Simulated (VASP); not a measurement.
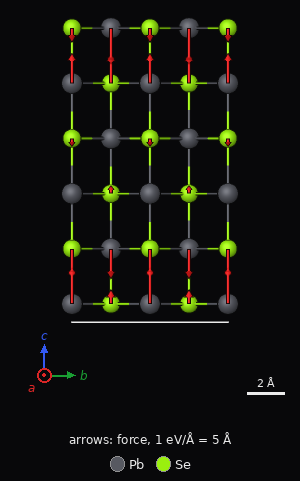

Starting geometry of a slab of composition PbSe with the computed forces as red arrows. Style: ball-and-stick. Shown: the 2 × 2 repeat of the cell, outlined in the plane, without the vacuum, along the a axis.

The run lets the atoms move in a fixed cell.

These are results of Kohn-Sham DFT of a periodic cell, PBEsol, VASP PAW PBE potentials, recommended (VASP 6.6.1), not measurements.

Input
```
PREC = Accurate
ENCUT = 520
EDIFF = 1E-6
ISMEAR = 0
SIGMA = 0.03
LREAL = False
LASPH = True
NELM = 120
ALGO = Fast
ISIF = 2
LWAVE = False
LCHARG = False
LDIPOL = True
IDIPOL = 3
DIPOL = 0.5 0.5 0.500
GGA = PS
IBRION = 2
NSW = 90
EDIFFG = -0.01
KPAR = 4
```

Run as
```bash
cat potpaw_PBE.64/Pb_d/POTCAR potpaw_PBE.64/Se/POTCAR > POTCAR
mpirun -np 4 vasp_std > vasp.out
```

> What follows when this structure is relaxed?

It isn't relaxed: the largest force vector, on Pb atoms, is 0.42 eV/Å. The atoms end up moving mostly along the starting forces (cosine between the two patterns 0.97). After 22 geometry steps the energy has fallen by 0.137 eV per cell of the calculation. The largest force component goes from 0.42 to 0.0057 eV/Å. The largest moves relative to the layer's centre, 0.12 Å, are those of Pb atoms. Largest moves by element: Pb 0.12 Å, Se 0.06 Å. The cell stays as it was. Some distances before and after: Pb–Se 3.052 → 2.868 Å, Pb–Se 3.052 → 2.902 Å, Pb–Se 3.052 → 3.186 Å, Pb–Se 3.052 → 2.967 Å. Bond angles that change, for instance: Pb–Se–Pb 180.0° → 177.1°, Se–Pb–Se 180.0° → 177.1°. At step 3 the optimiser overshot: the energy rose above the start, and later steps came back.

Timing: the PBEsol relaxation behind this (12 atoms in its input) took 40 min of wall time on 4 MPI ranks of Intel Xeon Platinum 8488C (Sapphire Rapids). The host was shared with other jobs, which can slow a run.
